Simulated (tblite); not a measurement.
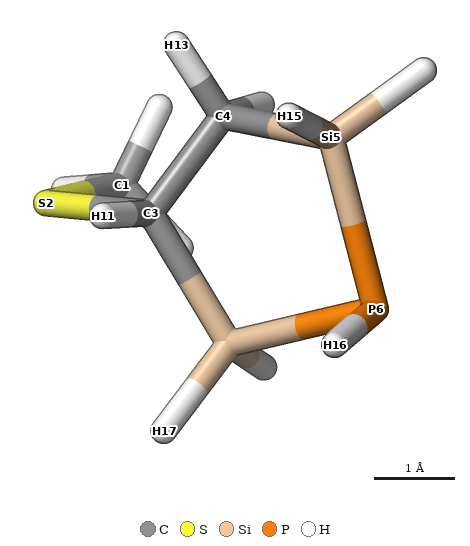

The structure (stick view, seen at a tilt; atoms are numbered from 1 in the order of the input). Bond lengths as drawn: C–C 1.52 Å, C–H 1.09 Å, C–S 1.81 to 1.83 Å, C–Si 1.92 Å, H–P 1.38 Å, H–Si 1.46 to 1.47 Å and P–Si 2.24 to 2.25 Å.

Frequency calculation, with input and output: C3H11PSSi2

System: C3H11PSSi2.
Method: GFN2-xTB harmonic vibrations, gas phase (tblite 0.8.0).

**Input file**
```
{"job": {"kind": "ir", "xc": "GFN2-xTB", "basis": "xTB"}, "charge": 0, "multiplicity": 1}
C     -2.578870    -0.855366    -0.449647
S     -1.545949    -1.612735     0.833699
C      0.004585    -0.637097     0.741897
C     -0.201709     0.851253     0.970965
Si     1.467533     1.773126     0.788933
P      2.425480     0.739666    -0.964138
Si     1.013642    -0.997911    -0.853548
H     -3.459400    -1.484152    -0.533693
H     -2.874179     0.145664    -0.147713
H     -2.044187    -0.835809    -1.393793
H      0.560730    -1.052366     1.588664
H     -0.893589     1.245655     0.222845
H     -0.655221     1.025930     1.947805
H      1.245357     3.180944     0.459080
H      2.255769     1.643558     2.017503
H      3.435109     0.135935    -0.245221
H      1.657024    -2.303421    -0.731931
H      0.179114    -0.956556    -2.057643
```

The first line tells a small driver script what to run in tblite; the rest is the geometry in Å.

Machine: 1 CPU thread, shared host.

Launched with:
```bash
OMP_NUM_THREADS=1 python <driver script> task.json out
```

**What the program printed**
```
mode    cm-1     km/mol
  1      27.4      3.96
  2      56.4      2.83
  3     102.9      0.30
  4     143.7      0.36
  5     175.3      3.59
  6     193.3      0.37
  7     231.8      0.25
  8     298.3      5.48
  9     336.8      3.31
 10     427.3      3.02
 11     444.6     78.02
 12     460.7     12.49
 13     475.4     62.46
 14     527.0      4.36
 15     546.4     39.92
 16     598.6     22.29
 17     634.0     75.49
 18     650.1     60.33
 19     672.1    293.26
 20     708.6     21.23
 21     728.3     33.20
 22     738.4    176.85
 23     763.5     61.95
 24     765.6    295.70
 25     781.2    139.77
 26     814.2     57.72
 27     938.2      2.75
 28     943.1     11.01
 29    1053.0      9.54
 30    1077.2     14.58
 31    1164.5      6.71
 32    1214.0     15.80
 33    1275.1      4.73
 34    1312.9      0.13
 35    1445.5      6.78
 36    1458.1      5.72
 37    1477.3      1.70
 38    2230.8    110.32
 39    2235.7    254.19
 40    2256.2    210.38
 41    2279.7    209.26
 42    2346.6    210.19
 43    2921.4     13.98
 44    2959.0     30.85
 45    2979.4     10.95
 46    3020.6      7.42
 47    3037.8     10.49
 48    3059.0      3.61
```

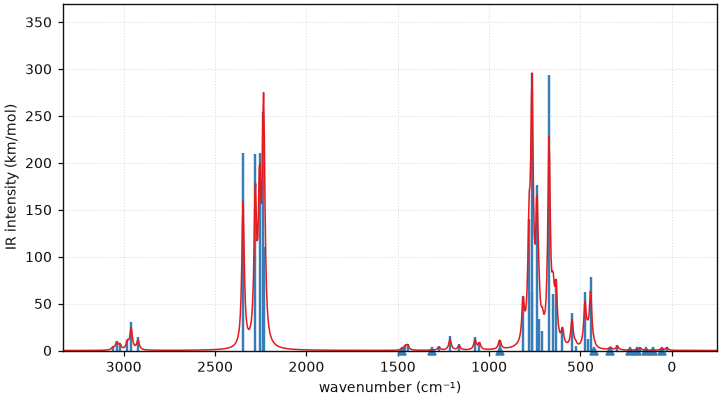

Harmonic infrared spectrum, unscaled: sticks (degenerate modes added up, dark ones marked on the axis) with a Lorentzian envelope of 16 cm⁻¹ full width, scaled to the tallest stick. 48 modes from 27 to 3059 cm⁻¹, none imaginary. The strongest line is at 766 cm⁻¹ (296 km/mol).

**Results in brief**

| quantity | value |
| --- | --- |
| outcome | converged |
| total energy | −578.0729 eV |
| zero-point energy | 78.6080 kcal/mol |
| wall time | 2.8 s |
| peak memory | 0.18 GiB |

Hardware used: one thread of Intel Xeon at 2.5 GHz. The machine was shared with other jobs.
